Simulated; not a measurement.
## Bi3Rh: single-point calculation

- system: Bi3Rh (Pm-3n, 8 atoms in the cell)
- method: DFT PBE, scalar-relativistic, plane waves, PAW, no spin polarisation

The structure was made by swapping elements on the sites of another compound; it need not be a known phase. It belongs to a series of runs on one base structure; here: A15 type (Pm-3n, No. 223); cell x1. Figures and captions count atoms from 1; the log counts them from 0 in places.

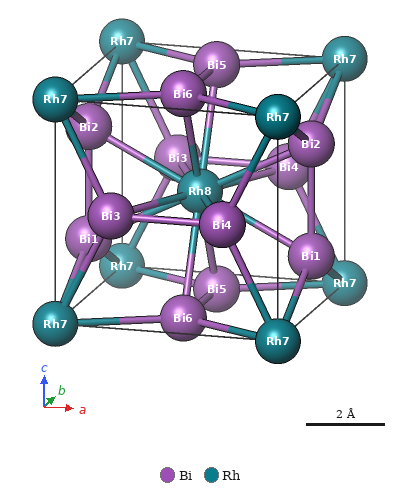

Fig. 1: The input geometry (ball-and-stick view of the cell of the calculation, seen slightly off an axis; atoms are numbered from 1 in the order of the input).

Input file:
```yaml
crystal:
  lattice:
    - [5.9655803268, 0.0, 0.0]
    - [0.0, 5.9655803268, 0.0]
    - [0.0, 0.0, 5.9655803268]
  atoms:
    - { symbol: Bi, position: [0.0, 0.5, 0.25] }
    - { symbol: Bi, position: [0.0, 0.5, 0.75] }
    - { symbol: Bi, position: [0.25, 0.0, 0.5] }
    - { symbol: Bi, position: [0.75, 0.0, 0.5] }
    - { symbol: Bi, position: [0.5, 0.75, 0.0] }
    - { symbol: Bi, position: [0.5, 0.25, 0.0] }
    - { symbol: Rh, position: [0.0, 0.0, 0.0] }
    - { symbol: Rh, position: [0.5, 0.5, 0.5] }
basis:
  ecutwfc: 420
kpoints:
  mp_grid: { grid: [4, 4, 4] }
hamiltonian:
  xc: pbe
scf:
  occupations: { method: gaussian, width: 0.1 }
output:
  forces: true
  stress: true
  eigenvalues: true
```

Hardware: 1 thread of Intel Xeon (Sapphire Rapids), 176 GiB of memory available, shared host.

Run as:
```bash
dft run input.yaml --threads 1 --pin off --max-ram 2560MiB --backend cpu --events-out ev --progress --plain --runs-dir out
```

What the program printed:
```
Engine: dft, x86_64-unknown-linux-gnu
Pseudopotentials: kind: paw
Pseudopotential: Bi, paw, valence charge 15, recommended cutoff 420 eV (normal), Bi.paw
Pseudopotential: Rh, paw, valence charge 17, recommended cutoff 420 eV (normal), Rh.paw
Functional definition: PBE
  parameter kappa = 0.804
  parameter beta = 0.06672455060314922
  exchange = pbe_x(kappa = kappa, mu = beta*pi^2/3)
  correlation = pbe_c(beta = beta)
Crystal: 8 atoms, lattice volume = 212.304 Å³
Basis set: ecut = 420 eV, 4139 PW (Γ), exchange–correlation on 80×80×80 points (8 copies of the dense FFT grid, shifted against one another)
Bands: 75, of which v1, the nominal top of the filled ones, is band 62 counted from 1 (61 counted from 0)
Symmetry: 48 space group operations
Space group: Pm-3n (ITA 223), of the structure as read, at distance tolerance 6.0e-5 Å
k-points: 10 of 64
Non-local potential: Bi, projectors of the file, l = 0: 2, l = 1: 2, l = 2: 2, l = 3: 2
Non-local potential: Rh, projectors of the file, l = 0: 3, l = 1: 2, l = 2: 2, l = 3: 1
PAW form: soft (Blöchl's): semilocal exchange-correlation on the pseudo side does not see the compensation charge
PAW one-centre angular grid: Bi, 590 points (default); XC on 64 Gauss nodes
PAW one-centre angular grid: Rh, 590 points (default); XC on 64 Gauss nodes
Initial density: superposition of atomic densities (neutral atoms: chi_scale 0, normalization atom), corrected by the library's trained network
Initial wavefunctions: pseudopotential atomic-orbital guess
Functional: x = pbe(κ = 0.804, μ = 0.2195149727645171), c = pbe(β = 0.06672455060314922)
SCF iter   1: F=—  HF=-87182.285677 eV  |F-HF|=—  |Δ(HF+E_count)|=         —  Δρ=2.53e-3  dr2=8.49e-3  ethr=1.77e-3  ⟨swp⟩=6.7  Hψ=2830  notcnv=0  defer=1
preconditioner: auto → Kerker (q_TF=auto, 2.494 Å⁻¹)  [metal: Δε(μ)=0.004 eV  Ē_g=17.388 eV  σ=0.100 eV  W_gap=0.02  n_scr=56 (ndim 8)  ℏωp=26.5 eV  f_vac=0.000  D(μ)=7.77/eV (n_scr^D=56)]
SCF iter   2: F=—  HF=-87182.287825 eV  |F-HF|=—  |Δ(HF+E_count)|=   2.15e-3  Δρ=1.39e-3  dr2=2.92e-3  ethr=6.84e-6  ⟨swp⟩=2.8  Hψ=1412  notcnv=0  defer=1
SCF iter   3: F=—  HF=-87182.287577 eV  |F-HF|=—  |Δ(HF+E_count)|=   2.47e-4  Δρ=2.06e-4  dr2=1.19e-4  ethr=2.35e-6  ⟨swp⟩=2.0  Hψ=934  notcnv=0  defer=1
SCF iter   4: F=—  HF=-87182.287564 eV  |F-HF|=—  |Δ(HF+E_count)|=   1.34e-5  Δρ=6.55e-5  dr2=1.16e-5  ethr=9.63e-8  ⟨swp⟩=2.0  Hψ=951  notcnv=0  defer=1
SCF iter   5: F=—  HF=-87182.287383 eV  |F-HF|=—  |Δ(HF+E_count)|=   1.81e-4  Δρ=1.96e-5  dr2=8.72e-7  ethr=9.33e-9  ⟨swp⟩=2.0  Hψ=1143  notcnv=0  defer=1
SCF iter   6: F=-87182.287383 eV  HF=-87182.287383 eV  |F-HF|=6.40e-10  |Δ(HF+E_count)|=   1.99e-7  Δρ=5.45e-6  dr2=5.19e-8  ethr=8.06e-11  ⟨swp⟩=10.0  Hψ=3551  notcnv=0
SCF 1 converged in 6 iterations: F = -87182.287383 eV  dr2 = 5.19e-8
  greatest PAW one-centre occupation: 1.000 electrons in one spin orbital (limit 2), on the Rh atom at site 7 (counted from 0), in its partial waves of l = 0
SCF converged after 6 iterations
Free energy (F): -87182.287383 eV
Harris-Foulkes:  -87182.287383 eV  (|F-HF|=6.40e-10)
Internal energy: -87182.249238 eV  (E = F + TS)
E sigma→0 (E₀):  -87182.268311 eV
Entropy (-TS):   -0.038145 eV (-4.768 meV/atom)
Fermi energy:    13.371767 eV
--- Per-component energies (eV) ---
  E_band       = -810.367819
  E_kinetic    = 2962.885085
  E_local      = -12488.049114  (includes V_loc(G=0)·N_el)
  E_nonlocal   = 4080.132626
  E_hartree    = 4160.087927
  E_xc         = -1351.753704
  E_vxc        = -1422.192949  (∫ρ·V_xc dr)
  E_paw        = -71155.250860  (= ΣΔE_a)
  E_vpaw       = -2263.337269  (= ΣTr[D̂ρ^β])
  E_aug_tail   = -0.000794  (compensation charges beyond the density's cutoff)
  E_ewald      = -13390.300404
  E_smearing   = -0.038145  (= −TS)
  E_closure    = -0.000000  (closes the sum)
  Σ components = -87182.287383   (vs F -87182.287383, Δ=0.00e0)
--- Forces (eV/Å), atoms counted from 1 ---
  atom   1  Bi     0.00000000     0.00000000     0.00000000
  atom   2  Bi     0.00000000     0.00000000    -0.00000000
  atom   3  Bi     0.00000000    -0.00000000     0.00000000
  atom   4  Bi    -0.00000000     0.00000000     0.00000000
  atom   5  Bi     0.00000000    -0.00000000     0.00000000
  atom   6  Bi    -0.00000000     0.00000000     0.00000000
  atom   7  Rh     0.00000000    -0.00000000    -0.00000000
  atom   8  Rh     0.00000000    -0.00000000     0.00000000
  max |Σ_I F_I| component: 2.89e-17 eV/Å
--- Stress (GPa, compression-positive) ---
        0.080691       0.000000      -0.000000
        0.000000       0.080691       0.000000
        0.000000       0.000000       0.080691
  P = ⅓ Tr σ = 0.0807 GPa (0.807 kbar)
--- Band table (eV; the first three rows and the last of 10) ---
  k-point 0: bands = ["-64.2393", "-64.2393", "-32.1676", "-32.1676", "-32.1676", "-32.1676", "-32.1676", "-32.1676", "-10.2409", "-10.2292", "-10.2292", "-10.0045", "-10.0045", "-10.0045", "-9.9298", "-9.9298", "-9.9298", "-9.8776", "-9.8360", "-9.8360", "-9.8360", "-9.8283", "-9.8283", "-9.8121", "-9.7890", "-9.7890", "-9.7890", "-9.7621", "-9.7621", "-9.7386", "-9.7386", "-9.7386", "-9.7353", "-9.7353", "-9.7353", "-9.5961", "-9.5961", "-9.5961", "-0.4753", "1.6598", "1.6598", "3.8646", "3.8646", "3.8646", "8.3650", "8.3650", "8.8744", "9.2165", "9.2165", "9.2165", "10.5380", "10.5380", "10.5380", "11.5710", "11.5710", "11.5710", "12.2214", "12.2214", "12.5416", "12.5416", "13.0284", "13.0284", "13.0284", "14.3391", "14.3391", "14.3391", "14.6193", "15.3744", "15.7104", "15.7104", "15.7104", "18.0952", "18.0952", "18.0952", "19.1464"]
  k-point 1: bands = ["-64.2393", "-64.2393", "-32.1677", "-32.1676", "-32.1676", "-32.1676", "-32.1676", "-32.1676", "-10.2361", "-10.2303", "-10.1409", "-9.9973", "-9.9897", "-9.9897", "-9.9454", "-9.9142", "-9.9142", "-9.8680", "-9.8397", "-9.8397", "-9.8364", "-9.8258", "-9.8238", "-9.8079", "-9.7920", "-9.7860", "-9.7860", "-9.7736", "-9.7708", "-9.7680", "-9.7680", "-9.7389", "-9.7389", "-9.7330", "-9.7302", "-9.6901", "-9.5943", "-9.5943", "-0.2432", "1.2377", "1.8749", "3.3351", "3.8906", "3.8906", "8.0158", "8.3768", "8.8771", "8.8771", "9.8050", "10.4778", "10.6938", "11.0790", "11.0790", "11.2791", "11.4326", "11.6938", "11.6938", "12.3106", "12.3474", "12.5539", "12.5539", "12.5843", "13.1569", "14.4077", "14.6592", "14.6592", "14.9604", "15.1217", "15.1217", "15.2534", "16.1231", "16.8915", "19.0017", "19.3779", "19.3779"]
  k-point 2: bands = ["-64.2393", "-64.2393", "-32.1676", "-32.1676", "-32.1676", "-32.1676", "-32.1676", "-32.1676", "-10.2330", "-10.2330", "-9.9774", "-9.9774", "-9.9768", "-9.9768", "-9.9154", "-9.9154", "-9.8756", "-9.8756", "-9.8473", "-9.8473", "-9.8413", "-9.8413", "-9.8217", "-9.8217", "-9.8215", "-9.8215", "-9.7991", "-9.7991", "-9.7828", "-9.7828", "-9.7807", "-9.7807", "-9.7409", "-9.7409", "-9.7281", "-9.7281", "-9.5926", "-9.5926", "0.4060", "0.4060", "2.4857", "2.4857", "3.9172", "3.9172", "8.1543", "8.1543", "8.6368", "8.6368", "10.6467", "10.6467", "11.0710", "11.0710", "11.6516", "11.6516", "11.9767", "11.9767", "12.0304", "12.0304", "12.0818", "12.0818", "12.9186", "12.9186", "13.5998", "13.5998", "13.7771", "13.7771", "14.6801", "14.6801", "15.7488", "15.7488", "15.9047", "15.9047", "19.5201", "19.5201", "19.5409"]
  k-point 9: bands = ["-64.2393", "-64.2393", "-32.1676", "-32.1676", "-32.1676", "-32.1676", "-32.1676", "-32.1676", "-9.9227", "-9.9227", "-9.9227", "-9.9227", "-9.9227", "-9.9227", "-9.8796", "-9.8796", "-9.8796", "-9.8796", "-9.8796", "-9.8796", "-9.8654", "-9.8654", "-9.8654", "-9.8654", "-9.8304", "-9.8304", "-9.8112", "-9.8112", "-9.8112", "-9.8112", "-9.8112", "-9.8112", "-9.7812", "-9.7812", "-9.7812", "-9.7812", "-9.7812", "-9.7812", "1.8706", "1.8706", "1.8706", "1.8706", "1.8706", "1.8706", "8.1407", "8.1407", "11.2449", "11.2449", "11.2449", "11.2449", "11.7306", "11.7306", "11.7306", "11.7306", "11.7306", "11.7306", "12.0440", "12.0440", "12.0440", "12.0440", "12.0440", "12.0440", "14.5837", "14.5837", "14.5837", "14.5837", "14.5837", "14.5837", "15.6209", "15.6209", "15.6209", "15.6209", "17.9004", "17.9004", "18.2580"]
```

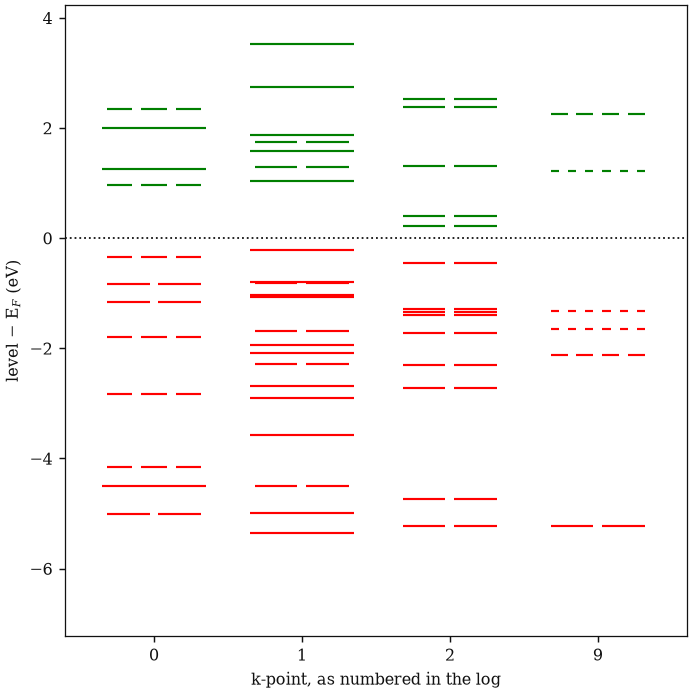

Fig. 2: Kohn–Sham levels near the Fermi level (dotted) at the few k-points that the log prints; levels within 0.02 eV of each other stand side by side. The system is metallic on the full mesh.

Results in brief:

- outcome: converged
- space group (tolerance 0.01 Å): Pm-3n (223)
- electrons treated: 124
- free energy: −87182.2874 eV
- Fermi energy: 13.372 eV
- gap on the k-point mesh: none (metallic)
- pressure: 0.08 GPa
- largest force (length of the vector): under 0.001 eV/Å
- wall time: 9.2 s
- peak memory: 0.53 GiB

Remarks:

Spin–orbit coupling is left out, which matters for Bi.
